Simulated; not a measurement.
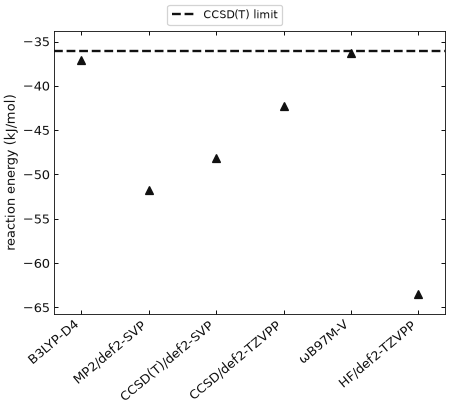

Electronic reaction energy of CH₇FGeSi (C[SiH](F)[GeH3]) + SiHOCl₂F (O[Si](F)(Cl)Cl) → GeSiH₃OCl₂F (F[Si](Cl)(Cl)[O][GeH3]) + CH₅FSi (C[SiH2]F) (SMILES in brackets) at several levels (functionals in def2-TZVPP unless a basis is named), isolated molecules at PBE0-D4 triple-zeta geometries, minima by their frequencies, no zero-point or thermal terms. The line is frozen-core CCSD(T) at the basis limit (MP2 extrapolated from triple and quadruple zeta, plus CCSD(T) less MP2 in a smaller set). The distance of MP2/def2-SVP, CCSD(T)/def2-SVP and CCSD/def2-TZVPP to the limit includes basis error. The limit lies 4.3 kJ/mol from CCSD(T)/def2-TZVPP, so the line itself is uncertain by a part of that.

Which level comes closest to the line (CCSD(T) limit), and which misses most?

Answer. Closest ωB97M-V (−36.3 kJ/mol), against −36.0 kJ/mol; farthest HF/def2-TZVPP (−63.5 kJ/mol).

Give the values.

Answer.
| level | kJ/mol | less CCSD(T) limit |
| --- | --- | --- |
| B3LYP-D4 | −37.0 | −1.0 |
| MP2/def2-SVP | −51.7 | −15.7 |
| CCSD(T)/def2-SVP | −48.1 | −12.1 |
| CCSD/def2-TZVPP | −42.3 | −6.3 |
| ωB97M-V | −36.3 | −0.3 |
| HF/def2-TZVPP | −63.5 | −27.5 |
| CCSD(T) limit | −36.0 | 0.0 |

Note: no scalar relativity up to krypton; outer-core shells are correlated without core-valence functions, which makes the correlated values less sure; one conformer of each flexible molecule.
